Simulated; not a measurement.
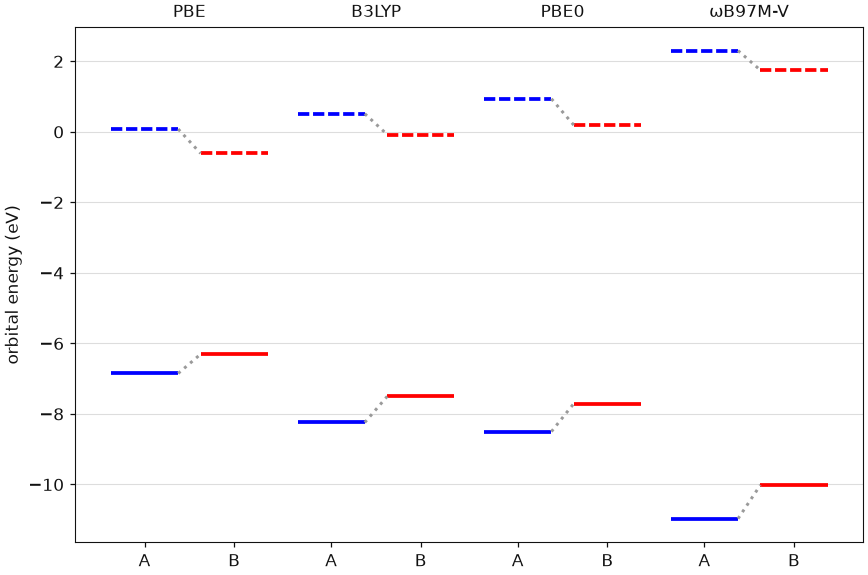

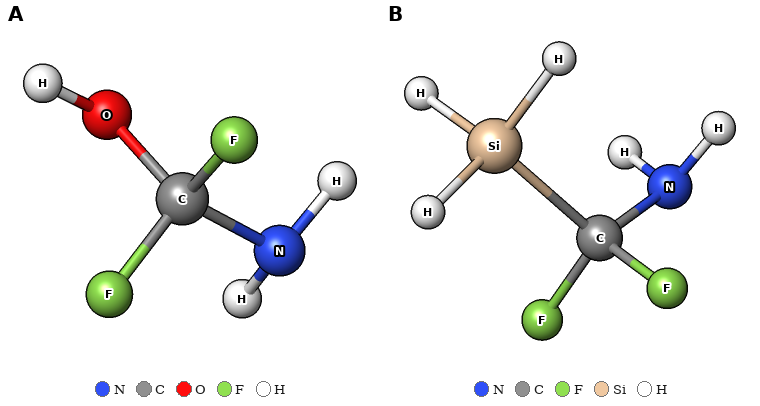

One change: A, CH₃F₂NO (SMILES NC(O)(F)F), becomes B, CH₅F₂NSi (SMILES NC(F)(F)[SiH3]). OH on C is replaced by SiH₃. HOMO (solid) and LUMO (dashed) computed in def2-TZVPP at PBE0-D4/def2-TZVP geometries, both minima by their frequencies, gas phase. Empty levels above zero depend strongly on the basis.

What does the change do to HOMO and LUMO?

PBE: the HOMO rises by 0.55 eV, the LUMO falls by 0.69 eV, and the separation goes from 6.93 to 5.70 eV. B3LYP: the HOMO rises by 0.74 eV, the LUMO falls by 0.59 eV, and the separation goes from 8.76 to 7.43 eV. PBE0: the HOMO rises by 0.79 eV, the LUMO falls by 0.75 eV, and the separation goes from 9.44 to 7.90 eV. ωB97M-V: the HOMO rises by 0.95 eV, the LUMO falls by 0.55 eV, and the separation goes from 13.28 to 11.77 eV.

Do the functionals agree on the effect?

They agree on the direction for both levels; the HOMO shift lies between 0.55 and 0.95 eV and the LUMO shift between −0.75 and −0.55 eV, while the separations themselves differ by up to 6.3 eV between functionals.
